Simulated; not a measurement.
# Layer-resolved density of states of Cl/Ni(100)

The density of states of Cl/Ni(100), projected onto the atoms of each layer (PBE, 6 × 6 k-points in the plane). Symbols along the top name the layers, the dashed line is the Fermi level. The brightest or darkest 1 % of values share one colour.

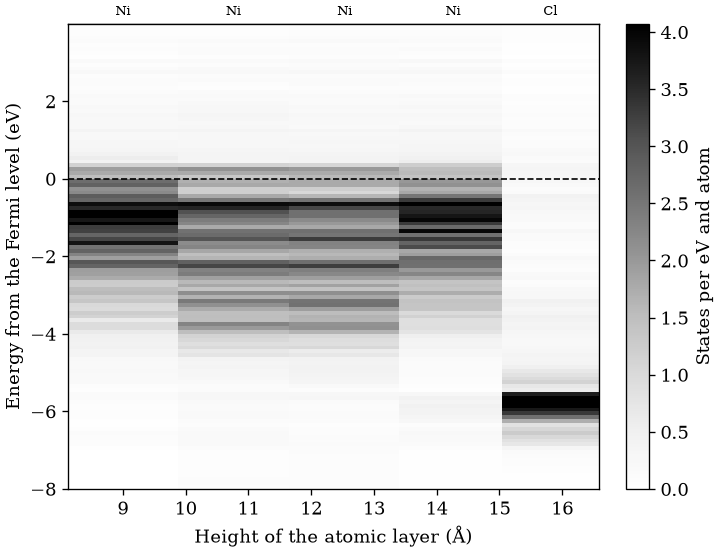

The filled Cl states in this window gather around −5.9 eV: 66 % of them lie within 0.75 eV of it. Within 1 eV of the Fermi level the Ni layer at 9.0 Å has the most states, 2.02 per eV and atom, and the Cl layer at 15.8 Å (one atom a cell, where full layers have four) the fewest, 0.25. There is one Cl atom to 24.8 Å² of surface. Cl sits on the upper face alone, in hollows; whether it would rather sit elsewhere isn't told here. The lower face is bare.

Values given without a source come from calculations.

Run time: 6.5 min on 4 threads of Arm Neoverse V1, shared host (relaxation of atoms and DOS, PBE, spin-polarised, Ni16Cl, 17 atoms, k-mesh 6×6×1, cutoff 420 eV).
